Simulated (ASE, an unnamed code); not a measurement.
# Rutile SnO2, size series (48 atoms): support functions against a reference, part 2 of 2

Aim: test how closely localised support functions follow the reference on rutile SnO2, size series (48 atoms), and at what cost. A setting counts as converged where the r.m.s. difference of forces stays under 1 % of the r.m.s. force.

unnamed code; Kohn-Sham DFT, PBE, PAW (set soft_2), plane waves.

So far. Step 2 (Plane-wave single point): Mean Löwdin charges: O -0.81, Sn +1.76 e (they miss 0.51 % of the electrons, so they add up to more than the cell's charge). The largest share in the top eV of filled states is O p (99 % of the projected weight), and in the lowest eV of empty states Sn s (65 % of the projected weight).

### Step 3. Structure statistics (continued)

The surroundings of O3, which bears the longest force, nearest first, numbered as they follow in the input and with coordinates relative to it.

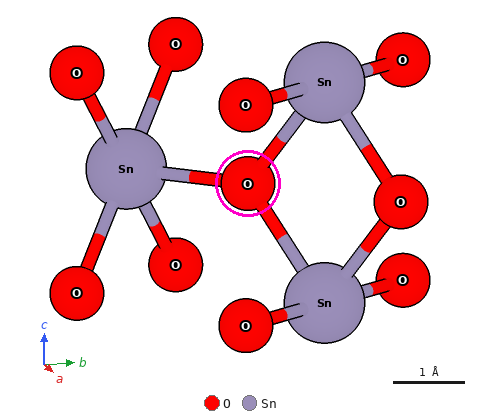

The atoms of the table, within 2.9 Å (arrows a, b, c point along x, y, z); some may hide others; the central atom is ringed.

```tsv
atom	x	y	z	distance (Å)	bonds	Löwdin charge (e)	Fx	Fy	Fz (eV/Å)
O3	0.00	0.00	0.00	0.00	3	-0.81	-0.169	-0.169	0.000
Sn2	0.91	0.91	1.59	2.05	6	1.76	0.000	0.000	0.000
Sn8	0.91	0.91	-1.59	2.05	6	1.76	0.000	0.000	0.000
Sn1	-1.45	-1.45	0.00	2.06	6	1.76	0.000	0.000	0.000
O4	1.83	1.83	0.00	2.59	3	-0.81	0.169	0.169	0.000
O5	-0.54	2.37	1.59	2.91	3	-0.81	0.169	-0.169	0.000
O6	2.37	-0.54	1.59	2.91	3	-0.81	-0.169	0.169	0.000
O11	-0.54	2.37	-1.59	2.91	3	-0.81	0.169	-0.169	0.000
O12	2.37	-0.54	-1.59	2.91	3	-0.81	-0.169	0.169	0.000
O17	-0.54	-2.37	1.59	2.91	3	-0.81	0.169	-0.169	0.000
O23	-0.54	-2.37	-1.59	2.91	3	-0.81	0.169	-0.169	0.000
O30	-2.37	-0.54	1.59	2.91	3	-0.81	-0.169	0.169	0.000
O36	-2.37	-0.54	-1.59	2.91	3	-0.81	-0.169	0.169	0.000
```

The column of bonds counts only the pairs O-Sn within 2.48 Å; other neighbours, such as metal atoms beside each other in a compound, aren't counted, and periodic images can show an atom twice.

### Step 4. Support functions medium

The cell is solved in localised support functions. The level medium gives here a grid of 54×54×36 points and a radius of 3.57 Å. Besides, the program derives a nominal cutoff of 464 eV for this run, against the reference's 420.

This step: Kohn-Sham DFT, PBE, PAW (set soft_2), localised support functions (medium) (unnamed code).

Contents of input.yaml:

```yaml
crystal:
  lattice:
    - [9.474, 0.0, 0.0]
    - [0.0, 9.474, 0.0]
    - [0.0, 0.0, 6.372]
  atoms:
    [... the 48 atom lines of step 2 ...]
kpoints:
  mp_grid: { grid: [1, 1, 2] }
hamiltonian:
  xc: pbe
scf:
  occupations: { method: fixed }
  eigensolver: { kind: { support_functions: { accuracy: medium } } }
  max_iter: 150
output:
  forces: true
  eigenvalues: true
```

Run with:

```bash
$ dft run input.yaml --threads 8 --pin off --max-ram 15872MiB --backend cpu --events-out ev --progress --plain --runs-dir out
```

Numbers of over 12 decimals in the logs are rounded to 6 here.

The log of the run:

```text
Warning: scf.eigensolver.kind.support_functions: disabling space-group detection — the functions' gradient is summed over unrotated k-points, so no spatial operation reduces the k-mesh or symmetrises the density; time reversal is kept, so that k and −k are solved as one point where they differ and the mesh holds both, and exact exchange and, on two spinor components, a DFT+U term hold to it where the run has them: [...]
Warning: basis.ecutwfc = 464 eV, auto-derived: no grid that the accuracy of the support functions lays serves the files at the lower one that their records recommend; a deck with other species or settings can derive another value
settings of this run that can trade accuracy for cost: scf.eigensolver.kind.support_functions [...]
[...]
Crystal: 48 atoms, lattice volume = 571.930 Å³
Basis set: ecut = 464 eV, 12931 PW (Γ), exchange–correlation on 144×144×90 points (8 copies of the dense FFT grid, shifted against one another)
Bands: 250, of which v1, the nominal top of the filled ones, is band 208 counted from 1 (207 counted from 0)
Symmetry: 1 space group operations
k-points: 2
[...]
Eigensolver: Support functions (medium, 54×54×36 points, laid for a spacing of at most 0.183426 Å, radius 3.565469 Å, 1 species' potentials softened for the grid, 2 wholly corrected for its errors in the mean over positions, 2 with the egg-box correction, energy correction by stochastic trace)
[...]
SCF iter   1: F=—  HF=-114488.404497 eV  |F-HF|=—  |Δ(HF+E_count)|=         —  Δρ=1.13e-1  dr2=4.68e1  ethr=1.00e-1
[...]
SCF iter  10: F=—  HF=-114542.716669 eV  |F-HF|=—  |Δ(HF+E_count)|=   2.22e-3  Δρ=3.15e-5  dr2=3.52e-6  ethr=3.13e-9  κ⁻¹=3.9e-7(r=7)
SCF iter  11: F=-114542.718387 eV  HF=-114542.718387 eV  |F-HF|=3.03e-8  |Δ(HF+E_count)|=   1.72e-3  Δρ=7.37e-6  dr2=3.67e-7  ethr=8.46e-10
SCF 1 converged in 11 iterations: F = -114542.737974 eV  dr2 = 3.67e-7
[...]
SCF converged after 11 iterations
Stability not checked: this state was not tested for a lower state beside it, because the mixer in use, unlike msr1, does not test its closes by its own steps (another_mixer; see scf.mixing.algorithm and scf.lower_state_search)
Free energy (F): -114542.737974 eV
[...]
Internal energy: -114542.737974 eV  (E = F + TS)
E sigma→0 (E₀):  -114542.737974 eV
Fermi energy:    9.544874 eV
[...]
Σ components = -114542.737974   (vs F -114542.737974, Δ=0.00e0)
--- Forces (eV/Å), atoms counted from 1 ---
  atom   1  Sn    -0.00000125    -0.00000125     0.00049303
  atom   2  Sn    -0.00028312    -0.00028312    -0.00028620
  atom   3  O     -0.16814529    -0.16814529     0.00014829
  atom   4  O      0.16817848     0.16817848     0.00020970
[...]
atom  48  O     -0.16791810     0.16779832    -0.00025857
  max |Σ_I F_I| component: 1.54e-3 eV/Å
--- Band table (eV) ---
[...]
```

It took 39 s on 8 threads of Arm Neoverse V1, shared host; peak memory 2.1 GiB; 4.8 min of CPU time.

The program notes that the band table was not solved further than the SCF left it and it switched symmetry off.

Keys that differ from the reference: support_functions.accuracy = "medium" and scf.max_iter = 150.

Forces differ from the reference by 0.54 meV/Å r.m.s., 0.48 % of their size, within a tolerance of 1 %; the energy by -6.9 meV/atom. It took 39 s and 11 cycles; the reference's time can't be set against it, since the two runs asked for unlike analyses.

### Step 5. The ladder side by side

Differences are against the plane-wave reference (Kohn-Sham DFT, PBE, PAW (set soft_2), plane waves), whose r.m.s. force component is 0.112 eV/Å. Energies are set beside the reference only for runs with its functional, potentials and electron count. Times are for 8 threads of Arm Neoverse V1, shared host. The reference's time includes the DOS, the stress and grids, which some other runs skip.

```tsv
run	Δ force, r.m.s. (meV/Å)	share of r.m.s. force (%)	Δ energy (meV/atom)	Δ gap (eV)	cycles	time	host memory (GiB)
reference	-	-	-	-	7	6.9 s	1.6
support functions medium	0.54	0.481	-6.91	0.0017	11	39 s	2.1
```

### Step 6. Outcome

- free energy per atom: -2386.3001 eV/atom
- density: 7.001 g/cm³
- pressure: 10.96 GPa
- r.m.s. force component: 0.1124 eV/Å
- gap (highest filled to lowest empty level): 1.279 eV
- wall time of the 2 DFT runs: 46 s

In words: Against plane waves at 420 eV, the forces differ by 0.54 meV/Å (0.48 %) with support functions medium. At 48 atoms the run with support functions medium takes roughly 5.6 times the time of plane waves (whose run also made extra analyses, so the like-for-like ratio is larger), in 11 SCF cycles against 7. In energy the support functions at preset levels lie below plane waves at 420 eV. Their grid holds more waves than that cutoff, so part of the difference is likely the reference's own basis error.

The highest filled and lowest empty levels differ by 1.28 eV on the run's k-points; the mesh holds the band edges only if they fold onto it, so the gap at this level can be narrower or closed, while semilocal functionals tend to narrow gaps against experiment. With the cutoffs above, all O atoms have 3 and all Sn atoms have 6 bonded neighbours.

Caveats: The geometry was built by rule and isn't relaxed at this level: its force components are 0.11 eV/Å r.m.s. The pressure of 11 GPa says that the cell would expand at this level of theory.

[Logs are printed without paths, hosts, clocks, repeated set-up lines and the standing remarks that a program may print on its own settings, such as how far it seeks lower states.]

[Hosts, paths, dates, database ids (printed as entryN), source tags and the programs' standing remarks are cut or masked in the printed files.]
